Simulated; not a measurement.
# TiCl2: a scan of the volume, part 2 of 2

Aim, for TiCl2: follow the energy without spin against volume.

DFT PBE+U, scalar-relativistic, plane waves, PAW. Earlier steps stand in the parts before.

### Step 6. V/V0 = 1, start: no spin polarisation

input.yaml reads:

```yaml
crystal:
  lattice:
    - [0.0, 3.2224112221, 3.2224112221]
    - [3.2224112221, 0.0, 3.2224112221]
    - [3.2224112221, 3.2224112221, 0.0]
  atoms:
    - { symbol: Ti, position: [0.0, 0.0, 0.0] }
    - { symbol: Cl, position: [0.25, 0.25, 0.25] }
    - { symbol: Cl, position: [0.75, 0.75, 0.75] }
basis:
  ecutwfc: 420
kpoints:
  mp_grid: { grid: [6, 6, 6] }
hamiltonian:
  xc: pbe
  hubbard: { sites: [{ species: Ti, l: d, u_eff: 4.0 }] }
scf:
  occupations: { method: gaussian, width: 0.02 }
output:
  forces: true
  stress: true
  eigenvalues: true
  write_density: true
  write_potential: true
  elf: true
  volumetric_format: npy
```

Command:

```console
dft run input.yaml --threads 1 --pin off --max-ram 2560MiB --backend cpu --events-out ev --progress --plain --runs-dir out
```

The program printed, cut to the lines that bear on the results:

```text
Warning: RAYON_NUM_THREADS=1 ignored (pool sized by the plan → 1); use --threads N
Ti: projections on atomic orbitals take those of the free atom [Ne] 3s2 3p6 3d2 4s2, of charge +0.00 (hamiltonian.pseudopotentials.projection_atoms); the dataset's partial waves leave at most 4.1e-7 of an orbital's norm unspanned inside its sphere
Cl: projections on atomic orbitals take those of the free atom [Ne] 3s2 3p5, of charge +0.00 (hamiltonian.pseudopotentials.projection_atoms); the dataset's partial waves leave at most 2.1e-7 of an orbital's norm unspanned inside its sphere
[...]
Pseudopotentials: kind: paw
Pseudopotential: Ti, paw, valence charge 12, recommended cutoff 420 eV (normal), Ti.paw
Pseudopotential: Cl, paw, valence charge 7, recommended cutoff 420 eV (normal), Cl.paw
Functional definition: PBE
[...]
Crystal: 3 atoms, lattice volume = 66.923 Å³
[...]
SCF iter  23: F=-4658.085405 eV  HF=-4658.085405 eV  |F-HF|=3.00e-7  |Δ(HF+E_count)|=   1.07e-6  Δρ=1.92e-5  dr2=4.95e-8  ethr=3.85e-10  ⟨swp⟩=8.9  Hψ=1927  notcnv=0
[...]
SCF converged after 23 iterations
Free energy (F): -4658.085405 eV
[...]
E sigma→0 (E₀):  -4658.083022 eV
Entropy (-TS):   -0.004767 eV (-1.589 meV/atom)
Fermi energy:    7.367241 eV
[...]
--- Forces (eV/Å), atoms counted from 1 ---
  atom   1  Ti     0.00000000    -0.00000000    -0.00000000
  atom   2  Cl     0.00000000     0.00000000    -0.00000000
  atom   3  Cl    -0.00000000    -0.00000000    -0.00000000
[...]
--- Stress (GPa, compression-positive) ---
       -2.482194       0.000000       0.000000
       -0.000000      -2.482194       0.000000
       -0.000000       0.000000      -2.482194
  P = ⅓ Tr σ = -2.4822 GPa (-24.822 kbar)
--- Band table (eV; the first three rows and the last of 16) ---
  k-point 0: bands = ["-50.9126", "-27.1537", "-27.1537", "-27.1537", "-9.7387", "-8.1080", "1.8309", "1.8309", "1.8309", "3.9846", "3.9846", "3.9846", "7.0544", "7.0544", "9.3180", "10.2072", "10.2072"]
[...]
Occupation matrices written to <dir>
```

Run time: 9.6 s. Hardware: 1 thread of AMD EPYC (Zen 3), shared host; peak memory 0.35 GiB.

The maps below are laid out on this run's own conventional cell (a, b, c = 6.445, 6.445, 6.445 Å).

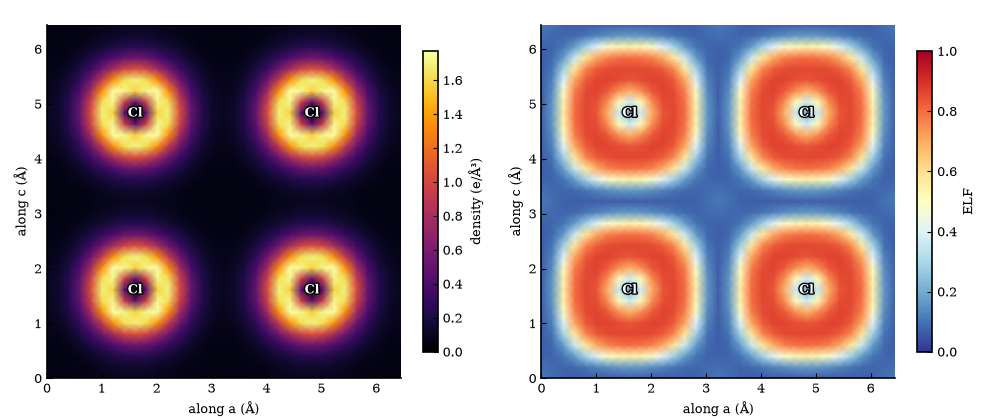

Density (left) and ELF (right) in a lattice plane of the grid's cell (edges 6.44 and 6.44 Å, at 0.250 of the third edge), which holds Cl. Only atoms in the plane are labelled. Both are smooth fields of the valence electrons: close to the nuclei they are not physical.

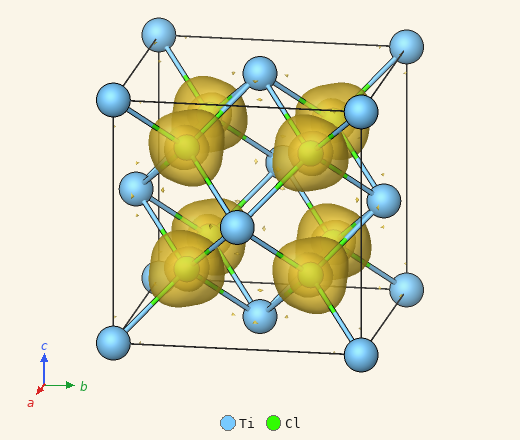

Surface of ELF = 0.83, drawn in one cell.

Outside the cores ELF peaks at 0.89 in the shell around Cl, 0.8 Å from Cl.

Result: -1552.6943 eV/atom at zero smearing, pressure -2.48 GPa and no gap on the mesh. The log warns that the count of filled bands differs between k-points.

### Step 7. V/V0 = 1.04, start: no spin polarisation

input.yaml, as its differences from that of step 6:

```diff
@@ -2,5 +2,5 @@
   lattice:
-    - [0.0, 3.2224112221, 3.2224112221]
-    - [3.2224112221, 0.0, 3.2224112221]
-    - [3.2224112221, 3.2224112221, 0.0]
+    - [0.0, 3.2648162327, 3.2648162327]
+    - [3.2648162327, 0.0, 3.2648162327]
+    - [3.2648162327, 3.2648162327, 0.0]
   atoms:
```

Command:

```console
dft run input.yaml --threads 1 --pin off --max-ram 2560MiB --backend cpu --events-out ev --progress --plain --runs-dir out
```

The program printed, cut to the lines that bear on the results:

```text
Warning: RAYON_NUM_THREADS=1 ignored (pool sized by the plan → 1); use --threads N
Ti: projections on atomic orbitals take those of the free atom [Ne] 3s2 3p6 3d2 4s2, of charge +0.00 (hamiltonian.pseudopotentials.projection_atoms); the dataset's partial waves leave at most 4.1e-7 of an orbital's norm unspanned inside its sphere
Cl: projections on atomic orbitals take those of the free atom [Ne] 3s2 3p5, of charge +0.00 (hamiltonian.pseudopotentials.projection_atoms); the dataset's partial waves leave at most 2.1e-7 of an orbital's norm unspanned inside its sphere
[...]
[... 4 set-up lines as earlier in the session ...]
[...]
Crystal: 3 atoms, lattice volume = 69.600 Å³
[...]
SCF iter  25: F=-4658.031998 eV  HF=-4658.031998 eV  |F-HF|=7.13e-7  |Δ(HF+E_count)|=   7.64e-7  Δρ=2.16e-5  dr2=7.97e-8  ethr=3.85e-10  ⟨swp⟩=9.1  Hψ=1864  notcnv=0
[...]
SCF converged after 25 iterations
Free energy (F): -4658.031998 eV
[...]
E sigma→0 (E₀):  -4658.029402 eV
Entropy (-TS):   -0.005192 eV (-1.731 meV/atom)
Fermi energy:    6.872734 eV
[...]
--- Forces (eV/Å), atoms counted from 1 ---
  atom   1  Ti     0.00000000     0.00000000     0.00000000
  atom   2  Cl    -0.00000000     0.00000000     0.00000000
  atom   3  Cl    -0.00000000     0.00000000     0.00000000
[...]
--- Stress (GPa, compression-positive) ---
       -3.857771      -0.000000       0.000000
        0.000000      -3.857771      -0.000000
        0.000000       0.000000      -3.857771
  P = ⅓ Tr σ = -3.8578 GPa (-38.578 kbar)
--- Band table (eV; the first three rows and the last of 16) ---
  k-point 0: bands = ["-51.4282", "-27.6663", "-27.6663", "-27.6663", "-9.9996", "-8.5131", "1.5525", "1.5525", "1.5525", "3.5686", "3.5686", "3.5686", "6.5909", "6.5909", "8.6703", "9.6516", "9.6516"]
[...]
Occupation matrices written to <dir>
```

Run time: 9.2 s. Hardware: 1 thread of AMD EPYC (Zen 3), shared host; peak memory 0.36 GiB.

The maps below are laid out on this run's own conventional cell (a, b, c = 6.530, 6.530, 6.530 Å).

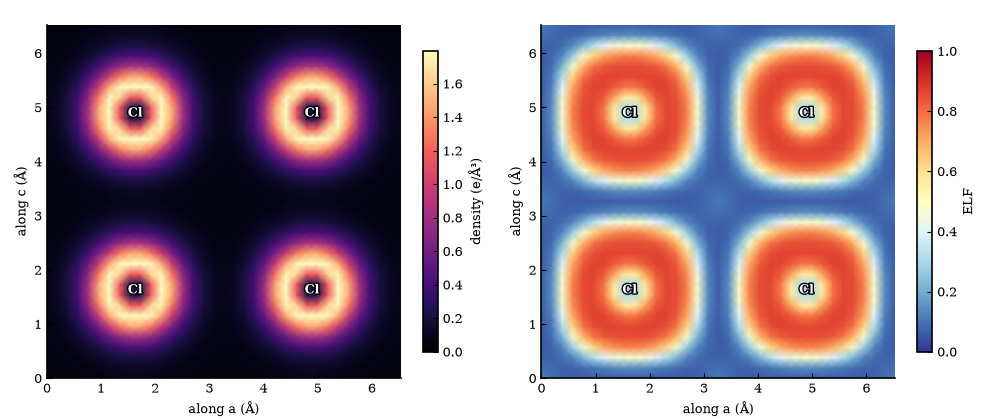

Density (left) and ELF (right) in a lattice plane of the grid's cell (edges 6.53 and 6.53 Å, at 0.250 of the third edge), which holds Cl. Only atoms in the plane are labelled. Both are smooth fields of the valence electrons: close to the nuclei they are not physical.

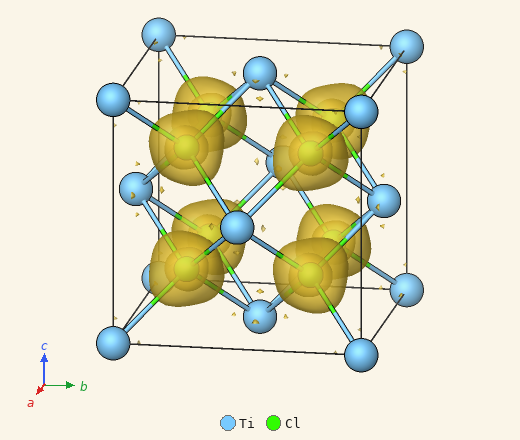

Surface of ELF = 0.83, drawn in one cell.

The highest ELF values outside the cores: 0.89 in the shell around Cl, 0.8 Å from Cl.

This run gives -1552.6765 eV/atom at zero smearing, pressure -3.86 GPa and no gap on the mesh. The log warns that the count of filled bands differs between k-points.

### Step 8. V/V0 = 1.1, start: no spin polarisation

input.yaml, as its differences from that of step 7:

```diff
@@ -2,5 +2,5 @@
   lattice:
-    - [0.0, 3.2648162327, 3.2648162327]
-    - [3.2648162327, 0.0, 3.2648162327]
-    - [3.2648162327, 3.2648162327, 0.0]
+    - [0.0, 3.3264310284, 3.3264310284]
+    - [3.3264310284, 0.0, 3.3264310284]
+    - [3.3264310284, 3.3264310284, 0.0]
   atoms:
@@ -22,5 +22 @@
   eigenvalues: true
-  write_density: true
-  write_potential: true
-  elf: true
-  volumetric_format: npy
```

Command:

```console
dft run input.yaml --threads 1 --pin off --max-ram 2560MiB --backend cpu --events-out ev --progress --plain --runs-dir out
```

The program printed, cut to the lines that bear on the results:

```text
Warning: RAYON_NUM_THREADS=1 ignored (pool sized by the plan → 1); use --threads N
Ti: projections on atomic orbitals take those of the free atom [Ne] 3s2 3p6 3d2 4s2, of charge +0.00 (hamiltonian.pseudopotentials.projection_atoms); the dataset's partial waves leave at most 4.1e-7 of an orbital's norm unspanned inside its sphere
Cl: projections on atomic orbitals take those of the free atom [Ne] 3s2 3p5, of charge +0.00 (hamiltonian.pseudopotentials.projection_atoms); the dataset's partial waves leave at most 2.1e-7 of an orbital's norm unspanned inside its sphere
[...]
[... 4 set-up lines as earlier in the session ...]
[...]
Crystal: 3 atoms, lattice volume = 73.615 Å³
[...]
SCF iter  27: F=-4657.914782 eV  HF=-4657.914782 eV  |F-HF|=3.18e-7  |Δ(HF+E_count)|=   3.61e-8  Δρ=1.97e-5  dr2=9.34e-8  ethr=3.85e-10  ⟨swp⟩=4.3  Hψ=974  notcnv=0
[...]
SCF converged after 27 iterations
Free energy (F): -4657.914782 eV
[...]
E sigma→0 (E₀):  -4657.911842 eV
Entropy (-TS):   -0.005880 eV (-1.960 meV/atom)
Fermi energy:    6.185706 eV
[...]
--- Forces (eV/Å), atoms counted from 1 ---
  atom   1  Ti     0.00000000    -0.00000000     0.00000000
  atom   2  Cl     0.00000000     0.00000000     0.00000000
  atom   3  Cl    -0.00000000     0.00000000     0.00000000
[...]
--- Stress (GPa, compression-positive) ---
       -5.404642       0.000000       0.000000
        0.000000      -5.404642      -0.000000
       -0.000000       0.000000      -5.404642
  P = ⅓ Tr σ = -5.4046 GPa (-54.046 kbar)
--- Band table (eV; the first three rows and the last of 16) ---
  k-point 0: bands = ["-52.1425", "-28.3771", "-28.3771", "-28.3771", "-10.3586", "-9.0602", "1.1723", "1.1723", "1.1723", "3.0054", "3.0054", "3.0054", "5.9437", "5.9437", "7.7910", "8.8853", "8.8853"]
[...]
Occupation matrices written to <dir>
```

Run time: 9.1 s. Hardware: 1 thread of AMD EPYC (Zen 3), shared host; peak memory 0.35 GiB.

Result: -1552.6373 eV/atom at zero smearing, pressure -5.40 GPa and no gap on the mesh. The log warns that the count of filled bands differs between k-points.

### Step 9. V/V0 = 1.18, start: no spin polarisation

input.yaml, as its differences from that of step 8:

```diff
@@ -2,5 +2,5 @@
   lattice:
-    - [0.0, 3.3264310284, 3.3264310284]
-    - [3.3264310284, 0.0, 3.3264310284]
-    - [3.3264310284, 3.3264310284, 0.0]
+    - [0.0, 3.4051922039, 3.4051922039]
+    - [3.4051922039, 0.0, 3.4051922039]
+    - [3.4051922039, 3.4051922039, 0.0]
   atoms:
```

Command:

```console
dft run input.yaml --threads 1 --pin off --max-ram 2560MiB --backend cpu --events-out ev --progress --plain --runs-dir out
```

The program printed, cut to the lines that bear on the results:

```text
Warning: RAYON_NUM_THREADS=1 ignored (pool sized by the plan → 1); use --threads N
Ti: projections on atomic orbitals take those of the free atom [Ne] 3s2 3p6 3d2 4s2, of charge +0.00 (hamiltonian.pseudopotentials.projection_atoms); the dataset's partial waves leave at most 4.1e-7 of an orbital's norm unspanned inside its sphere
Cl: projections on atomic orbitals take those of the free atom [Ne] 3s2 3p5, of charge +0.00 (hamiltonian.pseudopotentials.projection_atoms); the dataset's partial waves leave at most 2.1e-7 of an orbital's norm unspanned inside its sphere
[...]
[... 4 set-up lines as earlier in the session ...]
[...]
Crystal: 3 atoms, lattice volume = 78.969 Å³
[...]
SCF iter  30: F=-4657.709574 eV  HF=-4657.709574 eV  |F-HF|=1.71e-7  |Δ(HF+E_count)|=   2.39e-7  Δρ=1.52e-5  dr2=8.50e-8  ethr=3.85e-10  ⟨swp⟩=4.6  Hψ=1052  notcnv=0
[...]
SCF converged after 30 iterations
Free energy (F): -4657.709574 eV
[...]
E sigma→0 (E₀):  -4657.706102 eV
Entropy (-TS):   -0.006945 eV (-2.315 meV/atom)
Fermi energy:    5.359396 eV
[...]
--- Forces (eV/Å), atoms counted from 1 ---
  atom   1  Ti    -0.00000000    -0.00000000    -0.00000000
  atom   2  Cl     0.00000000     0.00000000    -0.00000000
  atom   3  Cl     0.00000000     0.00000000     0.00000000
[...]
--- Stress (GPa, compression-positive) ---
       -6.765164       0.000000      -0.000000
        0.000000      -6.765164       0.000000
        0.000000       0.000000      -6.765164
  P = ⅓ Tr σ = -6.7652 GPa (-67.652 kbar)
--- Band table (eV; the first three rows and the last of 16) ---
  k-point 0: bands = ["-52.9979", "-29.2296", "-29.2296", "-29.2296", "-10.7849", "-9.6939", "0.7255", "0.7255", "0.7255", "2.3510", "2.3510", "2.3510", "5.1603", "5.1603", "6.7663", "7.9724", "7.9724"]
[...]
Occupation matrices written to <dir>
```

Run time: 11 s. Hardware: 1 thread of AMD EPYC (Zen 3), shared host; peak memory 0.37 GiB.

Result: -1552.5687 eV/atom at zero smearing, pressure -6.77 GPa and no gap on the mesh. The log warns that the count of filled bands differs between k-points.

### Step 10. The sweep of the volume side by side

The cell is scaled evenly at fixed fractional positions; V0 is the volume of the base cell. Start: no spin polarisation.

```tsv
V/V0	energy above the lowest (meV/atom)	pressure (GPa)
0.80	103	12.0
0.86	30.5	5.8
0.92	1.58	1.4
0.96	0.00	-0.8
1.00	9.26	-2.5
1.04	27.1	-3.9
1.10	66.3	-5.4
1.18	135	-6.8
```

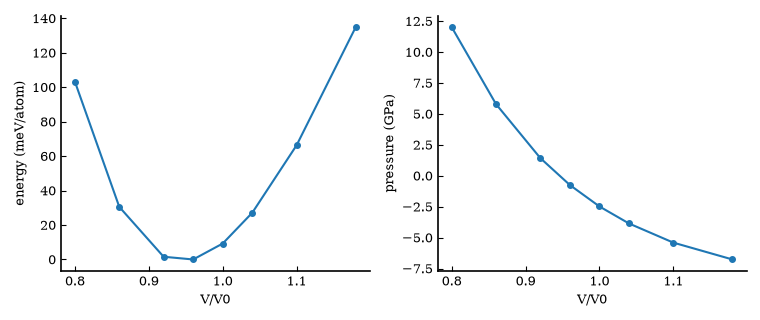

Energy above the lowest point and pressure against volume.

### Step 11. Results

What follows sums up all 2 parts.

```
                                  quantity        value
lowest point, start “no spin polarisation”  V/V0 = 0.96
```

What this shows: For the start “no spin polarisation” the lowest point lies at V/V0 = 0.96. The pressure passes through zero near V/V0 = 0.946, about 21.11 Å³/atom. The base cell is magnetic, so this curve without spin is not the ground state's.
